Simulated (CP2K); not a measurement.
# PM3 run of C3H8S2 (1,2-propanedithiol)

What is the vertical ionisation energy of C3H8S2 (1,2-propanedithiol) at PM3? 

Program for the calculation: CP2K 2026.2.

1 further run of the same task is left out (set aside as unsound or not needed).

### 1 The structure to begin with

C3H8S2 has 13 atoms, charge 0, and is taken as a singlet. SMILES: `CC(S)CS`. The shape is that of a GFN2-xTB optimisation. This is one conformer, not always the lowest.

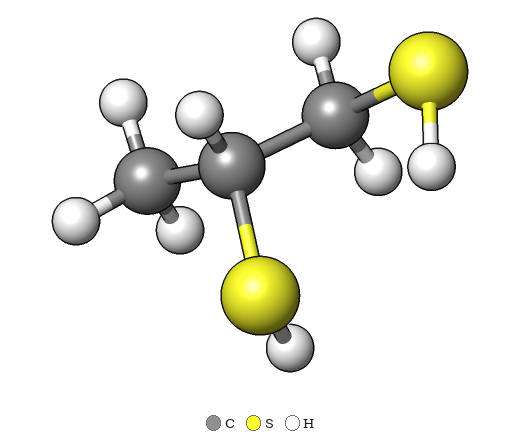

Viewed from a chosen angle; carbon grey, sulfur yellow, hydrogen white.

### 2 Energy and forces at PM3

Input file molecule.xyz:

```xyz
13

C     -1.481300    -0.155790     0.569820
C     -0.245600     0.436830    -0.088300
S      0.752910     1.360410     1.148510
C      0.591860    -0.632850    -0.771960
S      1.897550     0.058470    -1.842200
H     -2.132660    -0.594110    -0.183620
H     -1.200890    -0.932020     1.280340
H     -2.033320     0.617290     1.098880
H     -0.529890     1.203160    -0.813800
H      0.922350     0.333210     1.979490
H     -0.034430    -1.225950    -1.439360
H      1.058690    -1.296000    -0.041080
H      2.434740     0.827350    -0.896710
```

Input file job.inp:

```
&GLOBAL
    PROJECT_NAME job
    RUN_TYPE ENERGY_FORCE
    PRINT_LEVEL MEDIUM
&END GLOBAL

&FORCE_EVAL
    METHOD QS
    &DFT
        CHARGE 0
        MULTIPLICITY 1
        # Quickstep
        &QS
            METHOD PM3
            EPS_DEFAULT 1.0E-10
            &SE
                &COULOMB
                    CUTOFF [angstrom] 50
                    RC_RANGE [angstrom] 0
                &END COULOMB
                &EXCHANGE
                    CUTOFF [angstrom] 50
                    RC_RANGE [angstrom] 0
                &END EXCHANGE
            &END SE
        &END QS
        &POISSON
            PERIODIC NONE
            POISSON_SOLVER ANALYTIC
        &END POISSON
        &SCF
            SCF_GUESS ATOMIC
            EPS_SCF 1.0E-06
            MAX_SCF 150
            &DIAGONALIZATION
                ALGORITHM STANDARD
            &END DIAGONALIZATION
            &MIXING
                METHOD DIRECT_P_MIXING
                ALPHA 0.4
            &END MIXING
        &END SCF
        &PRINT
            &MOMENTS
                PERIODIC F
                REFERENCE COM
                MAX_MOMENT 1
            &END MOMENTS
            &MO ON
                ENERGIES T
                OCCUPATION_NUMBERS T
                NDIGITS 6
                &EACH
                    QS_SCF 0
                &END EACH
                ADD_LAST NUMERIC
            &END MO
            &HIRSHFELD OFF
            &END HIRSHFELD
        &END PRINT
    &END DFT
    # structure
    &SUBSYS
        &CELL
            ABC [angstrom] 20.6 18.7 19.8
            PERIODIC NONE
        &END CELL
        &TOPOLOGY
            COORD_FILE_NAME molecule.xyz
            COORD_FILE_FORMAT XYZ
            &CENTER_COORDINATES
            &END CENTER_COORDINATES
        &END TOPOLOGY
    &END SUBSYS
    &PRINT
        &FORCES ON
        &END FORCES
    &END PRINT
&END FORCE_EVAL
```

Command:

```sh
$ OMP_NUM_THREADS=1 cp2k.psmp -i job.inp -o job.out
```

The program printed:

```text
CP2K| version string:                                       CP2K version 2026.2
[...]
 GLOBAL| Method name                                                        CP2K
[...]
 GLOBAL| Run type                                                   ENERGY_FORCE
[...]
                             - Atoms:                                         13
[...]
                             - Spherical basis functions:                     28
[...]
 Number of electrons:                                                         32
[...]
     1 P_Mix/Diag. 0.40E+00    0.0     0.71171635       -23.7939054171 -2.38E+01
[...]
    14 DIIS/Diag.  0.18E-06    0.0     0.00000074       -31.2873967490 -2.37E-11
  *** SCF run converged in    14 steps ***
  Core-core repulsion energy [eV]:                           2371.19960850389725
  Core Hamiltonian energy [eV]:                             -1268.65643627611121
  Two-electron integral energy [eV]:                        -3907.83307007238864
  Electronic energy [eV]:                                   -3222.57297131230553
  Total energy [eV]:                                         -851.37336280840805
  Atomic reference energy [eV]:                               851.24887518632124
  Heat of formation [kcal/mol]:                                -2.87075299106337
[...]
 SE_DIPOLE| Moment [Debye]          1.50209109       1.53033032      -1.57790920
 SE_DIPOLE| Derivative [a.u.]       0.00000000       0.00000000       0.00000000
 ENERGY| Total FORCE_EVAL ( QS ) energy [hartree]            -31.287396748964589
 FORCES| Atomic forces [hartree/bohr]
 FORCES|   Atom     x               y               z               |f|
 FORCES|      1  9.85869625E-03  2.65217192E-03 -8.29726931E-03   1.31557054E-02
 FORCES|      2  3.40389150E-03 -6.68260663E-03  1.35061194E-02   1.54485912E-02
 FORCES|      3  2.26112847E-04 -5.37986979E-03  3.83921305E-03   6.61314470E-03
 FORCES|      4  2.99821961E-03  1.24270695E-02 -7.21719134E-03   1.46802325E-02
 FORCES|      5 -2.70408133E-04 -7.15620380E-05  3.41735650E-03   3.42878508E-03
 FORCES|      6 -5.08915190E-03 -3.38021293E-03 -3.22246242E-03   6.90721149E-03
 FORCES|      7 -5.95994927E-04 -5.27976929E-03  4.33332437E-03   6.85630176E-03
 FORCES|      8 -5.17315755E-03  3.77172009E-03  3.69225171E-03   7.39054492E-03
 FORCES|      9 -5.26772390E-03  9.25891439E-03 -1.04149854E-02   1.48979304E-02
 FORCES|     10  2.22689072E-03  6.07570941E-03  2.07017696E-03   6.79403560E-03
 FORCES|     11 -6.26033155E-03 -7.77722919E-03 -3.71251699E-03   1.06517523E-02
 FORCES|     12 -2.68401035E-04 -7.69204319E-03  6.17039111E-03   9.86475007E-03
 FORCES|     13  4.21135806E-03  2.07770779E-03 -4.16440763E-03   6.27651952E-03
[...]
```

It took 0.44 s on 1 thread of Arm Neoverse N1, shared host; peak memory 0.14 GiB.

### 3 The doublet cation

molecule.xyz is that of step 2.

Input file run.inp:

```
&GLOBAL
    PROJECT run
    RUN_TYPE ENERGY_FORCE
    PRINT_LEVEL MEDIUM
&END GLOBAL

&FORCE_EVAL
    METHOD QUICKSTEP
    &DFT
        CHARGE 1
        MULTIPLICITY 2
        UNRESTRICTED_KOHN_SHAM T
        &QS
            METHOD PM3
            EPS_DEFAULT 1.0E-10
            &SE
                &COULOMB
                    CUTOFF [angstrom] 50
                    RC_RANGE [angstrom] 0
                &END COULOMB
                &EXCHANGE
                    CUTOFF [angstrom] 50
                    RC_RANGE [angstrom] 0
                &END EXCHANGE
            &END SE
        &END QS
        # cluster boundary conditions
        &POISSON
            PERIODIC NONE
            POISSON_SOLVER ANALYTIC
        &END POISSON
        &SCF
            SCF_GUESS ATOMIC
            EPS_SCF 1.0E-06
            MAX_SCF 100
            &DIAGONALIZATION
                ALGORITHM STANDARD
            &END DIAGONALIZATION
            &MIXING
                METHOD DIRECT_P_MIXING
                ALPHA 0.4
            &END MIXING
        &END SCF
        # extra output
        &PRINT
            &MOMENTS
                PERIODIC F
                REFERENCE COM
                MAX_MOMENT 1
            &END MOMENTS
            &MO ON
                ENERGIES T
                OCCUPATION_NUMBERS T
                NDIGITS 6
                &EACH
                    QS_SCF 0
                &END EACH
                ADD_LAST NUMERIC
            &END MO
            &HIRSHFELD OFF
            &END HIRSHFELD
        &END PRINT
    &END DFT
    # atoms, cell and kinds
    &SUBSYS
        # vacuum box
        &CELL
            ABC 20.6 18.7 19.8
            PERIODIC NONE
        &END CELL
        &TOPOLOGY
            COORD_FILE_NAME molecule.xyz
            COORD_FILE_FORMAT XYZ
            &CENTER_COORDINATES
            &END CENTER_COORDINATES
        &END TOPOLOGY
    &END SUBSYS
    &PRINT
        &FORCES ON
        &END FORCES
    &END PRINT
&END FORCE_EVAL
```

Command:

```sh
$ OMP_NUM_THREADS=1 cp2k.psmp -i run.inp -o run.out
```

The program printed:

```text
CP2K| version string:                                       CP2K version 2026.2
[...]
 GLOBAL| Method name                                                        CP2K
[...]
 GLOBAL| Run type                                                   ENERGY_FORCE
[...]
                             - Atoms:                                         13
[...]
                             - Spherical basis functions:                     28
[...]
 Number of electrons:                                                         16
[...]
     1 P_Mix/Diag. 0.40E+00    0.0     0.37332476       -23.3832222661 -2.34E+01
[...]
    22 DIIS/Diag.  0.86E-07    0.0     0.00000053       -30.9549782185 -3.11E-12
  *** SCF run converged in    22 steps ***
  Core-core repulsion energy [eV]:                           2371.19960850389725
  Core Hamiltonian energy [eV]:                             -1230.19784839292333
  Two-electron integral energy [eV]:                        -3966.65910936976434
  Electronic energy [eV]:                                   -3213.52740307780550
  Total energy [eV]:                                         -842.32779457390791
  Atomic reference energy [eV]:                               851.24887518632124
  Heat of formation [kcal/mol]:                               205.72502247433809
[...]
 SE_DIPOLE| Moment [Debye]         -3.13950964       3.01222388       3.91732257
 SE_DIPOLE| Derivative [a.u.]       0.00000000       0.00000000       0.00000000
 ENERGY| Total FORCE_EVAL ( QS ) energy [hartree]            -30.954978218462358
 FORCES| Atomic forces [hartree/bohr]
 FORCES|   Atom     x               y               z               |f|
 FORCES|      1  9.65997868E-03 -1.15397008E-03 -1.07459702E-02   1.44956100E-02
 FORCES|      2  6.84048704E-03  1.04944559E-03  1.84583566E-02   1.97130547E-02
 FORCES|      3  3.69714415E-03 -7.63588943E-03 -1.52703598E-03   8.62018104E-03
 FORCES|      4  3.98842809E-03  1.50441550E-02 -1.67567276E-02   2.28696760E-02
 FORCES|      5 -4.82092930E-03 -4.11138223E-03  1.22959055E-02   1.38323576E-02
 FORCES|      6 -5.97787409E-03 -3.40327514E-03 -3.31061512E-03   7.63396573E-03
 FORCES|      7 -4.71335458E-04 -5.36314840E-03  4.83306416E-03   7.23491721E-03
 FORCES|      8 -5.22625516E-03  4.93367910E-03  3.76887061E-03   8.11537542E-03
 FORCES|      9 -7.99575441E-03  9.27945126E-03 -1.03308204E-02   1.60239244E-02
 FORCES|     10  1.04806040E-03  6.74008306E-03  3.77169108E-03   7.79440850E-03
 FORCES|     11 -8.99150871E-03 -1.04760554E-02 -4.89887412E-03   1.46490250E-02
 FORCES|     12  4.05622865E-03 -1.03498018E-02  7.18204713E-03   1.32345453E-02
 FORCES|     13  4.19333010E-03  5.44670839E-03 -2.73989170E-03   7.39984163E-03
[...]
```

It took 0.49 s on 1 thread of Arm Neoverse N1, shared host; peak memory 0.14 GiB.

### 4 Results

Level: PM3.

| quantity | value |
| --- | --- |
| singlet C3H8S2: total energy | -31.28740 Eh |
| singlet C3H8S2: dipole moment | 2.66 D |
| singlet C3H8S2: HOMO energy | -9.38 eV |
| singlet C3H8S2: heat of formation at this unrelaxed shape | -2.9 kcal/mol |
| singlet C3H8S2: largest force on an atom | 0.794 eV/Å |
| doublet cation: total energy | -30.95498 Eh |
| doublet cation: HOMO energy (highest over α and β) | -13.74 eV |
| doublet cation: heat of formation at this unrelaxed shape | 205.7 kcal/mol |
| doublet cation: largest force on an atom | 1.176 eV/Å |
| vertical ionisation energy (to the doublet cation) | 9.046 eV |

What this shows: The vertical ionisation energy comes to 9.05 eV (873 kJ/mol). The largest force (singlet C3H8S2) is 0.79 eV/Å: the shape isn't a stationary point for this species at this level.
